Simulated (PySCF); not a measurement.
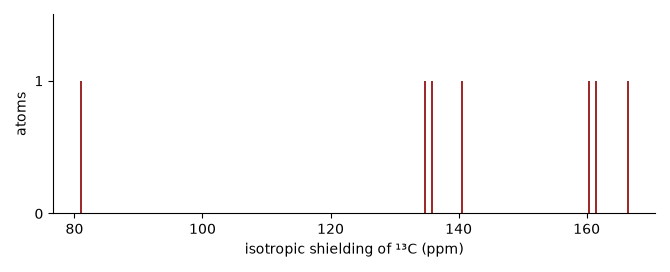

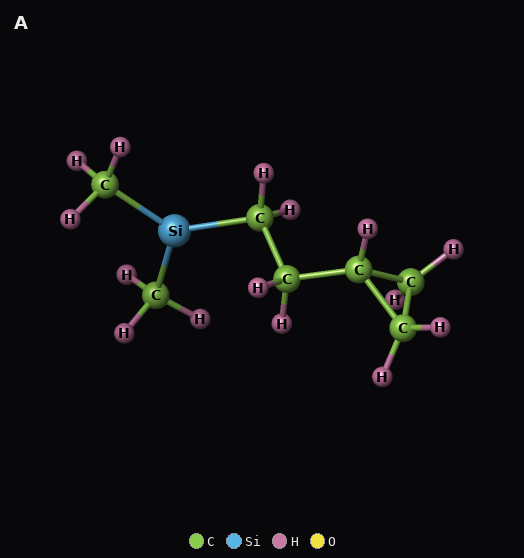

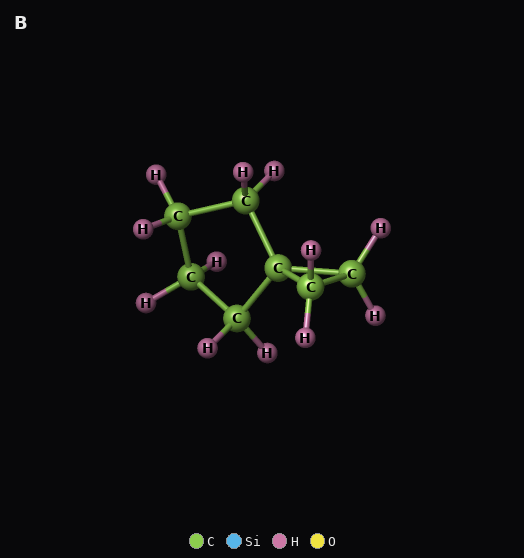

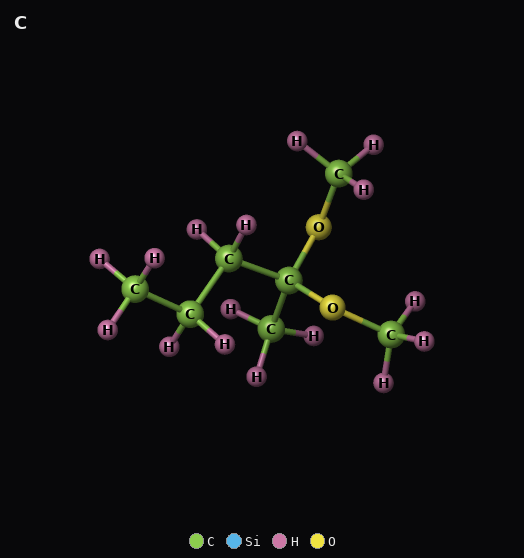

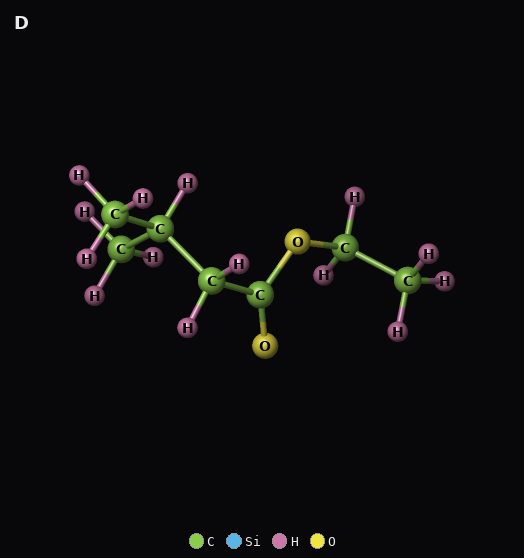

The sticks are computed shieldings of one of the molecules, for one fixed geometry (PBE0-D3(BJ)/def2-SVP) with near-equal lines merged to their mean. Low shielding means a high chemical shift. Method: GIAO KT2/pcSseg-1 NMR shielding, non-relativistic, gas phase (PySCF 2.14.0).

> Match the spectrum to a structure.

C, `CCCC(C)(OC)OC`. Its 7 C atoms give lines at 80.9, 134.7, 135.8, 140.5, 160.4, 161.5, 166.4 ppm.

Cost: 4 timed runs behind this (KT2/pcSseg-1 NMR shielding; inputs of 19 to 25 atoms) took 29 to 67 s of wall time each, on one thread (processor not recorded).
